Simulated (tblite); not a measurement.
**Geometry relaxation of C₄H₁₂AsNSi₂ (part 2 of 3)**

Continued. System: C₄H₁₂AsNSi₂, SMILES C#C[Si@@H]([AsH2])[SiH2]N(C)C. Method: GFN2-xTB geometry optimisation, gas phase (tblite 0.8.0). It belongs to a series of runs on one base structure; here: H on Si replaced by ethynyl.

Geometry of the input (Å):
```
C  3.2430  -2.2936  -1.0751
C  2.6853  -1.3633  -0.5183
Si 1.8684  0.0142  0.3312
As 2.0797  1.9060  -1.0202
Si -0.2652  -0.5584  0.6495
N  -1.3503  0.0318  -0.6380
C  -2.4661  -0.8841  -0.7089
C  -1.8836  1.3526  -0.3593
H  3.7175  -3.1223  -1.5685
H  2.4761  0.3329  1.6274
H  1.7635  3.1369  -0.1133
H  3.5862  1.9856  -1.4190
H  -0.3632  -2.0400  0.6364
H  -0.7118  -0.1304  1.9722
H  -2.3694  -1.7114  0.0233
H  -2.5012  -1.3506  -1.7187
H  -3.4338  -0.3830  -0.4690
H  -1.6838  2.0526  -1.2112
H  -1.4098  1.7276  0.5828
H  -2.9867  1.3075  -0.2353
```

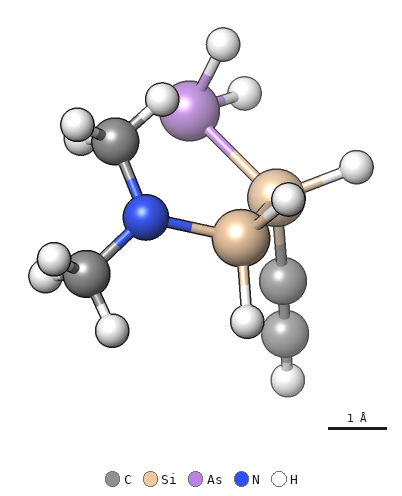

**Figure 1.** The geometry at step 67 of the log (ball-and-stick view, seen at a tilt).

Trajectory as extended XYZ, continued
```
20
Properties=species:S:1:pos:R:3:forces:R:3 step=30 energy=-635.57563
C     3.2485   -2.2243   -1.0824    0.0430  -0.0340  -0.0280
C     2.6825   -1.2902   -0.5786    0.0360   0.0110  -0.0160
Si    1.7976    0.1418    0.2036   -0.1090  -0.0100   0.0970
As    1.9495    1.9631   -1.2706    0.0240   0.0370  -0.0660
Si   -0.3035   -0.6266    0.8755   -0.0290  -0.0240   0.1010
N    -1.6949   -0.0567    0.0259    0.1140  -0.0370  -0.0030
C    -2.5733   -0.9048   -0.7312   -0.0340  -0.0230  -0.0180
C    -1.8321    1.3268   -0.3282    0.0520   0.0490   0.0430
H     3.7527   -3.0421   -1.5134   -0.0110  -0.0030  -0.0160
H     2.6332    0.4264    1.3969   -0.0170  -0.0470   0.0220
H     1.8706    2.9375   -0.1275   -0.0710  -0.0060   0.0150
H     3.4454    1.9885   -1.1339   -0.0460  -0.0060  -0.0460
H    -0.3796   -2.0890    0.7626   -0.0230   0.0730   0.0280
H    -0.5293   -0.2627    2.2941    0.0050  -0.0070  -0.0610
H    -2.5364   -1.9161   -0.3392    0.0360  -0.0320  -0.0210
H    -2.3157   -0.9251   -1.7975    0.0190   0.0080  -0.0120
H    -3.5983   -0.5350   -0.6402   -0.0530  -0.0290  -0.0060
H    -1.4784    1.5335   -1.3522   -0.0210  -0.0090   0.0090
H    -1.2600    1.9414    0.3641    0.0500   0.0550   0.0240
H    -2.8836    1.6243   -0.2600    0.0350   0.0350  -0.0470
20
Properties=species:S:1:pos:R:3:forces:R:3 step=37 energy=-635.59160
C     3.2538   -2.2139   -1.0905    0.0210  -0.0380  -0.0450
C     2.6789   -1.2877   -0.5820   -0.0110   0.0030  -0.0260
Si    1.7629    0.1231    0.2057   -0.0040   0.0750   0.0220
As    1.9066    1.9602   -1.2837   -0.0320  -0.1580   0.0200
Si   -0.3215   -0.6447    0.9186    0.0480   0.0580   0.0370
N    -1.6845   -0.0542    0.0433    0.0100   0.0170   0.0660
C    -2.5542   -0.8953   -0.7335    0.0120   0.0040  -0.0390
C    -1.7918    1.3302   -0.3233   -0.0240   0.0250  -0.0500
H     3.7588   -3.0258   -1.5321    0.0070   0.0090  -0.0020
H     2.5926    0.3774    1.4101    0.0150   0.0280   0.0050
H     1.8062    2.9365   -0.1470   -0.0230   0.0040   0.0400
H     3.4024    1.9918   -1.1568   -0.0500   0.0140  -0.0010
H    -0.4265   -2.1025    0.8092   -0.0130   0.0300   0.0570
H    -0.5237   -0.2489    2.3314   -0.0300  -0.0340  -0.0590
H    -2.4860   -1.9208   -0.3843    0.0130  -0.0010   0.0070
H    -2.2910   -0.8679   -1.7974   -0.0090  -0.0060  -0.0660
H    -3.5915   -0.5607   -0.6350   -0.0020   0.0030   0.0280
H    -1.4535    1.5014   -1.3566    0.1140   0.0350  -0.0520
H    -1.2072    1.9619    0.3475    0.0030  -0.0980  -0.0140
H    -2.8359    1.6506   -0.2758   -0.0460   0.0300   0.0720
20
Properties=species:S:1:pos:R:3:forces:R:3 step=44 energy=-635.60986
C     3.2584   -2.2028   -1.1176   -0.0020  -0.0160  -0.0100
C     2.6726   -1.2875   -0.6004   -0.0100  -0.0230   0.0450
Si    1.7560    0.1007    0.2341    0.0300  -0.0270  -0.0200
As    1.8267    1.9042   -1.2828   -0.0600  -0.0370   0.0230
Si   -0.3283   -0.6382    0.9539   -0.0320   0.0550  -0.0070
N    -1.6581   -0.0440    0.0320   -0.0660   0.0170  -0.0330
C    -2.5232   -0.8880   -0.7478    0.0190  -0.0010  -0.0510
C    -1.7471    1.3429   -0.3341    0.0520  -0.0370  -0.0010
H     3.7697   -3.0092   -1.5642   -0.0120   0.0480  -0.0080
H     2.5636    0.3360    1.4555    0.0820   0.0520  -0.0300
H     1.7035    2.9093   -0.1674    0.0020  -0.0330  -0.0090
H     3.3199    1.9995   -1.1944   -0.0110   0.0150   0.0310
H    -0.4851   -2.0880    0.9000    0.0180  -0.0990   0.0050
H    -0.5585   -0.2333    2.3546   -0.0210   0.0480   0.0210
H    -2.4094   -1.9189   -0.4256   -0.0270   0.0130  -0.0100
H    -2.2878   -0.8285   -1.8188    0.0050   0.0170   0.0090
H    -3.5696   -0.5925   -0.6173    0.0210   0.0150   0.0280
H    -1.3848    1.5151   -1.3640   -0.0550   0.0080   0.0350
H    -1.1382    1.9421    0.3439   -0.0380   0.0170   0.0070
H    -2.7855    1.6916   -0.2716    0.1060  -0.0330  -0.0250
20
Properties=species:S:1:pos:R:3:forces:R:3 step=52 energy=-635.62547
C     3.2554   -2.1949   -1.1402    0.0190  -0.0230   0.0040
C     2.6588   -1.3139   -0.5778    0.0060  -0.0230   0.0230
Si    1.7519    0.0679    0.2749   -0.0060  -0.0430  -0.0240
As    1.7395    1.8346   -1.2736   -0.0510   0.0450  -0.0430
Si   -0.3444   -0.6468    1.0024   -0.0250   0.0490  -0.0390
N    -1.6396   -0.0456    0.0310   -0.0160   0.0040  -0.0150
C    -2.5032   -0.8706   -0.7688    0.0120  -0.0450  -0.0200
C    -1.6936    1.3410   -0.3371   -0.0080   0.0170   0.0060
H     3.7830   -2.9740   -1.6148   -0.0280   0.0310  -0.0090
H     2.6216    0.3601    1.4374    0.0290   0.0060   0.0260
H     1.5990    2.8538   -0.1760   -0.0410  -0.0050   0.0100
H     3.2234    2.0069   -1.2018    0.0580  -0.0150   0.0070
H    -0.5097   -2.1010    0.9844   -0.0080  -0.0010   0.0010
H    -0.6070   -0.1805    2.3791   -0.0030   0.0110   0.0120
H    -2.3695   -1.9097   -0.4893   -0.0090  -0.0690   0.0230
H    -2.2804   -0.7698   -1.8383    0.0080   0.0390  -0.0130
H    -3.5549   -0.6050   -0.6140    0.0370   0.0600   0.0120
H    -1.3338    1.5081   -1.3675    0.0550  -0.0160   0.0140
H    -1.0831    1.9297    0.3474    0.0110   0.0300  -0.0120
H    -2.7187    1.7202   -0.2896   -0.0420  -0.0520   0.0370
20
Properties=species:S:1:pos:R:3:forces:R:3 step=59 energy=-635.62914
C     3.2570   -2.1984   -1.1397   -0.0020  -0.0010  -0.0060
C     2.6602   -1.3286   -0.5605    0.0070   0.0040  -0.0080
Si    1.7563    0.0625    0.2802   -0.0060  -0.0320  -0.0050
As    1.7262    1.8273   -1.2762   -0.0190  -0.0020  -0.0130
Si   -0.3447   -0.6419    1.0076    0.0270   0.0000  -0.0100
N    -1.6281   -0.0484    0.0211    0.0160  -0.0050   0.0130
C    -2.4967   -0.8717   -0.7752    0.0030   0.0100   0.0070
C    -1.6882    1.3403   -0.3363   -0.0010  -0.0030   0.0040
H     3.7800   -2.9672   -1.6346   -0.0110   0.0020   0.0040
H     2.6389    0.3665    1.4322   -0.0010   0.0020   0.0130
H     1.5678    2.8407   -0.1735   -0.0100  -0.0090  -0.0090
H     3.2115    2.0041   -1.2011    0.0260   0.0120   0.0130
H    -0.5133   -2.0965    0.9954   -0.0050   0.0110   0.0080
H    -0.6210   -0.1622    2.3770    0.0090   0.0060   0.0190
H    -2.3709   -1.9135   -0.4952   -0.0030   0.0100  -0.0090
H    -2.2793   -0.7636   -1.8453    0.0080  -0.0050  -0.0010
H    -3.5426   -0.5903   -0.6112    0.0000   0.0070  -0.0120
H    -1.3177    1.5136   -1.3616   -0.0140   0.0040  -0.0120
H    -1.0821    1.9326    0.3498   -0.0140  -0.0060   0.0170
H    -2.7185    1.7053   -0.2849   -0.0080  -0.0050  -0.0140
20
Properties=species:S:1:pos:R:3:forces:R:3 step=67 energy=-635.63083
C     3.2564   -2.2035   -1.1487   -0.0040   0.0010   0.0010
C     2.6693   -1.3331   -0.5606   -0.0040  -0.0040  -0.0020
Si    1.7631    0.0547    0.2812   -0.0160  -0.0100   0.0060
As    1.7250    1.8116   -1.2836    0.0140   0.0100   0.0040
Si   -0.3394   -0.6371    1.0164    0.0120  -0.0120  -0.0260
N    -1.6169   -0.0484    0.0197    0.0020  -0.0130   0.0000
C    -2.4868   -0.8672   -0.7796   -0.0010   0.0050   0.0050
C    -1.6885    1.3401   -0.3348   -0.0210  -0.0160   0.0170
H     3.7723   -2.9731   -1.6486    0.0030  -0.0100  -0.0060
H     2.6389    0.3665    1.4365    0.0100  -0.0010   0.0030
H     1.5353    2.8234   -0.1844   -0.0140  -0.0030  -0.0140
H     3.2078    2.0161   -1.1863   -0.0020   0.0040   0.0050
H    -0.5220   -2.0895    1.0148    0.0010  -0.0020   0.0080
H    -0.6102   -0.1484    2.3847    0.0020   0.0100  -0.0010
H    -2.3737   -1.9109   -0.5010    0.0070   0.0160   0.0030
H    -2.2640   -0.7597   -1.8489    0.0130  -0.0110   0.0020
H    -3.5300   -0.5726   -0.6208   -0.0070  -0.0170  -0.0130
H    -1.3178    1.5200   -1.3600    0.0190   0.0110   0.0400
H    -1.0988    1.9344    0.3637   -0.0030   0.0150  -0.0330
H    -2.7253    1.6874   -0.2920   -0.0120   0.0250  -0.0010
20
Properties=species:S:1:pos:R:3:forces:R:3 step=74 energy=-635.63277
C     3.2530   -2.2126   -1.1610   -0.0060   0.0020   0.0110
C     2.6747   -1.3417   -0.5652   -0.0050  -0.0150   0.0040
Si    1.7701    0.0421    0.2819   -0.0120   0.0340   0.0020
As    1.7317    1.7913   -1.2922    0.0410   0.0240   0.0040
Si   -0.3351   -0.6376    1.0189   -0.0160   0.0080  -0.0260
N    -1.6202   -0.0454    0.0307   -0.0070   0.0020   0.0110
C    -2.4758   -0.8629   -0.7862    0.0050  -0.0050   0.0240
C    -1.6968    1.3429   -0.3248    0.0050   0.0060   0.0080
H     3.7625   -2.9832   -1.6642    0.0180  -0.0270  -0.0230
H     2.6448    0.3644    1.4362    0.0030  -0.0170  -0.0100
H     1.4876    2.8065   -0.2071   -0.0120  -0.0040  -0.0080
H     3.2079    2.0378   -1.1576   -0.0380  -0.0100   0.0000
H    -0.5300   -2.0893    1.0449   -0.0010   0.0200  -0.0140
H    -0.5883   -0.1280    2.3823   -0.0130   0.0160   0.0030
H    -2.3707   -1.9050   -0.5021    0.0140  -0.0210   0.0030
H    -2.2323   -0.7594   -1.8515    0.0140  -0.0040   0.0060
H    -3.5220   -0.5680   -0.6479    0.0080  -0.0030  -0.0140
H    -1.3069    1.5264   -1.3411   -0.0060  -0.0020  -0.0230
H    -1.1221    1.9512    0.3726    0.0090  -0.0210   0.0520
H    -2.7372    1.6813   -0.2986    0.0000   0.0180  -0.0130
20
Properties=species:S:1:pos:R:3:forces:R:3 step=81 energy=-635.63797
C     3.2429   -2.2479   -1.1911   -0.0110   0.0030  -0.0070
C     2.6834   -1.3811   -0.5708   -0.0250   0.0000  -0.0310
Si    1.7869    0.0168    0.2692    0.0530  -0.0280   0.0160
As    1.7537    1.7478   -1.3240   -0.0270  -0.0170  -0.0190
Si   -0.3274   -0.6156    1.0212   -0.0250   0.0300   0.0870
N    -1.6441   -0.0310    0.0682   -0.0180   0.0090  -0.0160
C    -2.4343   -0.8623   -0.7999    0.0120  -0.0020  -0.0200
C    -1.7152    1.3572   -0.2912    0.0030   0.0130  -0.0080
H     3.7352   -3.0147   -1.7205   -0.0050   0.0160   0.0360
H     2.6661    0.3284    1.4275   -0.0340  -0.0080  -0.0570
H     1.3357    2.7507   -0.2841    0.0150   0.0120   0.0200
H     3.1859    2.1013   -1.0672    0.0250   0.0170  -0.0010
H    -0.5566   -2.0591    1.1131    0.0100   0.0110  -0.0350
H    -0.5508   -0.0451    2.3669   -0.0110   0.0140  -0.0210
H    -2.3431   -1.9025   -0.4994    0.0040   0.0240   0.0030
H    -2.1187   -0.7698   -1.8486   -0.0040   0.0010   0.0250
H    -3.4876   -0.5696   -0.7342    0.0120  -0.0150  -0.0240
H    -1.2723    1.5516   -1.2866    0.0200  -0.0210   0.0400
H    -1.1882    1.9635    0.4452    0.0080  -0.0190   0.0040
H    -2.7566    1.6921   -0.3259   -0.0010  -0.0400   0.0080
20
Properties=species:S:1:pos:R:3:forces:R:3 step=89 energy=-635.64227
C     3.2309   -2.2633   -1.2056   -0.0090   0.0010   0.0060
C     2.6610   -1.3973   -0.5939   -0.0110  -0.0050  -0.0190
Si    1.7815    0.0056    0.2549    0.0130   0.0080  -0.0270
As    1.7625    1.7399   -1.3373   -0.0020   0.0160   0.0190
Si   -0.3328   -0.5936    1.0371   -0.0070  -0.0170   0.0380
N    -1.6670   -0.0279    0.0962    0.0240  -0.0050  -0.0120
C    -2.4147   -0.8629   -0.8051    0.0070  -0.0120  -0.0110
C    -1.7224    1.3576   -0.2692   -0.0030   0.0160  -0.0140
H     3.7326   -3.0313   -1.7241   -0.0140   0.0120   0.0190
H     2.6727    0.3119    1.4003    0.0060  -0.0030  -0.0070
H     1.2961    2.7333   -0.3063    0.0100  -0.0030   0.0060
H     3.1793    2.1295   -1.0343   -0.0060  -0.0120  -0.0180
H    -0.5583   -2.0371    1.1141    0.0100  -0.0180   0.0300
H    -0.5513    0.0048    2.3705   -0.0060  -0.0130  -0.0280
H    -2.3255   -1.9007   -0.4981   -0.0100  -0.0100  -0.0020
H    -2.0603   -0.7708   -1.8407    0.0250   0.0110   0.0080
H    -3.4723   -0.5804   -0.7851    0.0140   0.0010   0.0050
H    -1.2440    1.5449   -1.2488    0.0000   0.0030   0.0020
H    -1.2106    1.9609    0.4804   -0.0450   0.0030   0.0050
H    -2.7628    1.6875   -0.3370    0.0060   0.0260   0.0010
20
Properties=species:S:1:pos:R:3:forces:R:3 step=96 energy=-635.64557
C     3.2108   -2.2825   -1.2194   -0.0030  -0.0100   0.0030
C     2.6273   -1.4089   -0.6323    0.0160  -0.0040   0.0240
Si    1.7756   -0.0009    0.2358   -0.0020   0.0080  -0.0400
As    1.7699    1.7417   -1.3479   -0.0220   0.0120   0.0250
Si   -0.3320   -0.5843    1.0514    0.0060   0.0100   0.0000
N    -1.6707   -0.0256    0.1118   -0.0200  -0.0040   0.0000
C    -2.3808   -0.8670   -0.8135   -0.0110   0.0110  -0.0260
C    -1.7365    1.3622   -0.2489   -0.0010   0.0030   0.0090
H     3.7202   -3.0567   -1.7202   -0.0220   0.0080  -0.0020
H     2.6828    0.2913    1.3712    0.0240  -0.0050   0.0040
H     1.2633    2.7155   -0.3176    0.0230   0.0150   0.0020
H     3.1750    2.1524   -1.0154   -0.0210  -0.0190  -0.0100
H    -0.5511   -2.0290    1.1512   -0.0030   0.0210   0.0330
H    -0.5568    0.0517    2.3638    0.0160  -0.0240   0.0100
H    -2.3146   -1.9049   -0.4990    0.0290   0.0200   0.0130
H    -1.9818   -0.7814   -1.8330    0.0100  -0.0010  -0.0150
H    -3.4356   -0.5785   -0.8363   -0.0160   0.0020  -0.0220
H    -1.2193    1.5640   -1.2065   -0.0130   0.0080   0.0220
H    -1.2737    1.9702    0.5281    0.0110  -0.0150  -0.0070
H    -2.7772    1.6815   -0.3557    0.0000  -0.0360  -0.0220
20
Properties=species:S:1:pos:R:3:forces:R:3 step=103 energy=-635.65035
C     3.1824   -2.3005   -1.2251    0.0220  -0.0410  -0.0330
C     2.5924   -1.4174   -0.6602   -0.0110   0.0350   0.0330
Si    1.7622    0.0003    0.2122   -0.0280  -0.0260   0.0100
As    1.7391    1.7610   -1.3489   -0.0230  -0.0020   0.0160
Si   -0.3347   -0.5727    1.0714    0.0290   0.0110  -0.0390
N    -1.6755   -0.0267    0.1233   -0.0130   0.0120   0.0170
C    -2.3444   -0.8660   -0.8336    0.0210  -0.0060   0.0070
C    -1.7476    1.3627   -0.2293    0.0060  -0.0120  -0.0020
H     3.6962   -3.0794   -1.7132   -0.0220  -0.0060  -0.0090
H     2.7048    0.2664    1.3240    0.0140   0.0230   0.0310
H     1.2634    2.7255   -0.2953    0.0200   0.0080   0.0040
H     3.1537    2.1450   -1.0337    0.0040   0.0000  -0.0170
H    -0.5434   -2.0137    1.2251   -0.0260   0.0080  -0.0220
H    -0.5626    0.0756    2.3737    0.0170   0.0310   0.0320
H    -2.2829   -1.9004   -0.5092   -0.0030  -0.0260  -0.0240
H    -1.9013   -0.7798   -1.8354   -0.0030  -0.0060  -0.0030
H    -3.3988   -0.5801   -0.9009    0.0170  -0.0150  -0.0150
H    -1.1922    1.5836   -1.1606    0.0070  -0.0030  -0.0070
H    -1.3275    1.9697    0.5721   -0.0310   0.0060  -0.0050
H    -2.7883    1.6574   -0.3885    0.0030   0.0100   0.0280
```

Time and hardware: the GFN2-xTB geometry optimisation behind this (20 atoms in its input) took 7.1 s (wall time) on one thread of Intel Xeon at 2.5 GHz, with a peak memory of 0.18 GiB. The host was shared with other jobs.
